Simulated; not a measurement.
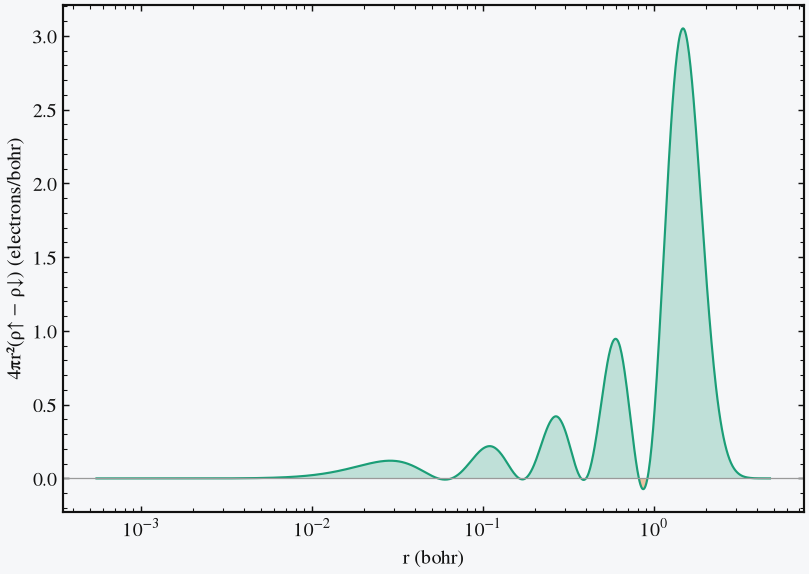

The uranium ion U⁹⁺ in the configuration [Xe] 4f14 5d10 6s2 6p3 (high spin). All numbers are computed, not measured: scalar-relativistic Kohn-Sham, PBE, spin-polarised, spherical densities, finite nucleus (the in-house radial solver).

The plot shows the radial spin density.

> Describe it and give its main numbers.

The curve integrates to 3 unpaired electrons, held by 6p (+3). Its largest value, 3.05 electrons/bohr, lies near r = 1.5 bohr. Regions of the opposite sign hold 0.0051 electrons in all, from the polarisation of filled shells.

Time and hardware: the run behind this took 0.4 s of wall time on one thread (processor not recorded).
